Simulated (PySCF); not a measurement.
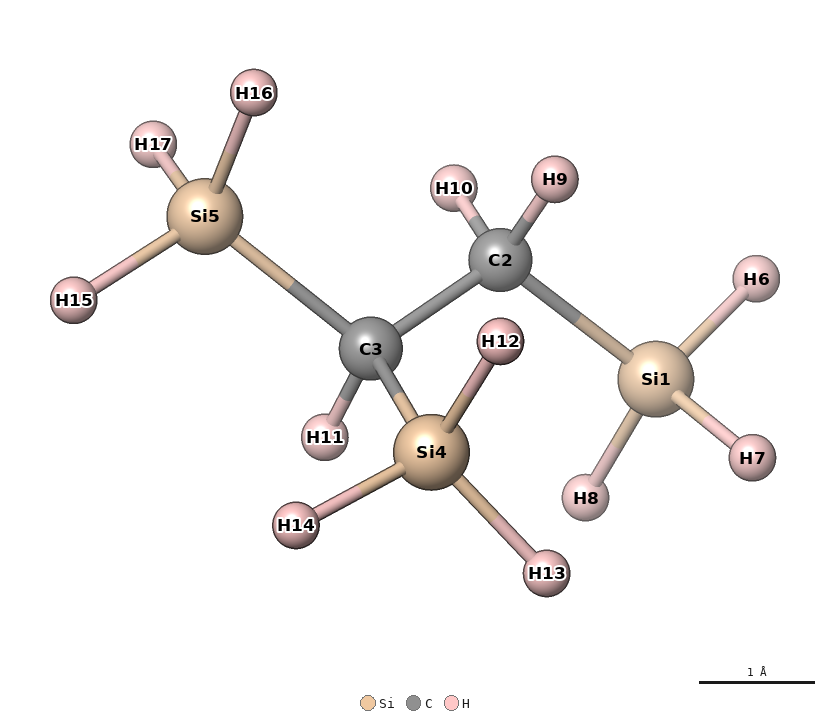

Orthographic view. Distant atoms are faded towards the background colour. Computed geometry: PBE0-D3(BJ)/def2-SVP optimisation. No frequency run is at hand to confirm it as a minimum.

Write a MOL file (V2000) with the atoms in numerical order, bonds sorted by atom number with the orders drawn, and coordinates in the frame of the picture: x right, y up, z towards the viewer, origin at the mean position.

```
C2H12Si3
                    3D

 17 16  0  0  0  0  0  0  0  0999 V2000
    1.9300   -0.4000   -1.4800 Si  0  0  0  0  0  4  0  0  0  0  0  0
    0.5600    0.6500   -0.6800 C   0  0  0  0  0  0  0  0  0  0  0  0
   -0.5700   -0.1300    0.0200 C   0  0  0  0  0  0  0  0  0  0  0  0
   -0.0400   -1.0400    1.5900 Si  0  0  0  0  0  4  0  0  0  0  0  0
   -2.0300    1.0300    0.3700 Si  0  0  0  0  0  4  0  0  0  0  0  0
    2.8100    0.4800   -2.3100 H   0  0  0  0  0  0  0  0  0  0  0  0
    2.7700   -1.0900   -0.4600 H   0  0  0  0  0  0  0  0  0  0  0  0
    1.3100   -1.4400   -2.3600 H   0  0  0  0  0  0  0  0  0  0  0  0
    1.0400    1.3500    0.0200 H   0  0  0  0  0  0  0  0  0  0  0  0
    0.1600    1.2800   -1.5000 H   0  0  0  0  0  0  0  0  0  0  0  0
   -0.9800   -0.9100   -0.6600 H   0  0  0  0  0  0  0  0  0  0  0  0
    0.5600   -0.0700    2.5500 H   0  0  0  0  0  0  0  0  0  0  0  0
    0.9700   -2.1000    1.2900 H   0  0  0  0  0  0  0  0  0  0  0  0
   -1.2300   -1.6800    2.2300 H   0  0  0  0  0  0  0  0  0  0  0  0
   -3.1800    0.2900    0.9800 H   0  0  0  0  0  0  0  0  0  0  0  0
   -1.6000    2.1100    1.3000 H   0  0  0  0  0  0  0  0  0  0  0  0
   -2.4800    1.6600   -0.9100 H   0  0  0  0  0  0  0  0  0  0  0  0
  1  2  1  0
  1  6  1  0
  1  7  1  0
  1  8  1  0
  2  3  1  0
  2  9  1  0
  2 10  1  0
  3  4  1  0
  3  5  1  0
  3 11  1  0
  4 12  1  0
  4 13  1  0
  4 14  1  0
  5 15  1  0
  5 16  1  0
  5 17  1  0
M  END
```

Timing: the PBE0-D3(BJ)/def2-SVP geometry optimisation behind this (17 atoms in its input) needed 42 s of wall time on one thread of Arm Neoverse V1, with a peak memory of 0.64 GiB. The host was shared with other jobs.
